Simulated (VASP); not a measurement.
# How the atoms of Al₃GaN₄ vibrate

Al₃GaN₄, monoclinic, space group Pm (No. 6); a = 5.008 Å, b = 3.108 Å, c = 5.379 Å and β = 90.0°. The arrows show how the atoms move in three of the vibrations at the zone centre; half a period later all arrows turn round. Modes computed with LDA in VASP (8 × 8 × 4 k-points), at the computed lattice constants.

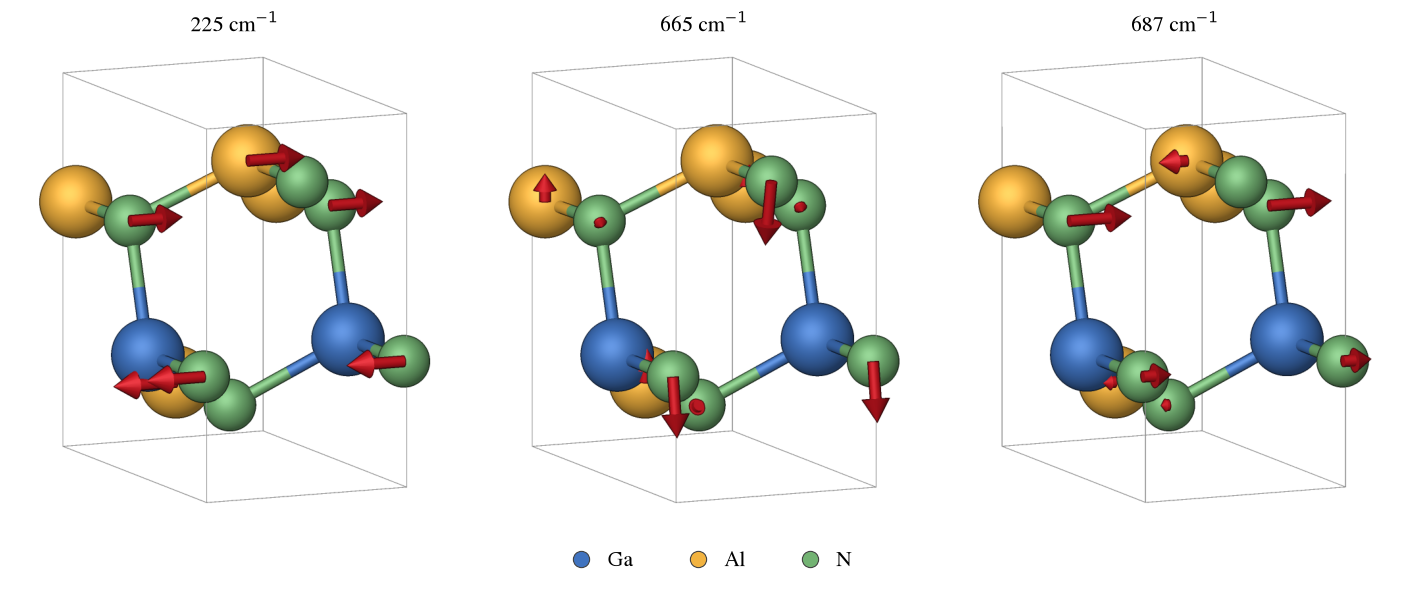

- The mode at 225 cm⁻¹: Al has 69 % of the kinetic energy.
- The mode at 665 cm⁻¹: the Ga atom stays at rest and the Al atoms and the N atoms move.
- The mode at 687 cm⁻¹: the Ga atom stays at rest and the Al atoms and the N atoms move.

The structure was drawn up for calculations; no measured crystal of this kind stands behind it.

The run (VASP, finite displacements, LDA, Al3GaN4, 8 atoms, k-mesh 8×8×4, cutoff 560 eV) took 12 min on 16 MPI ranks of Intel Xeon Platinum 8488C (Sapphire Rapids), shared host.
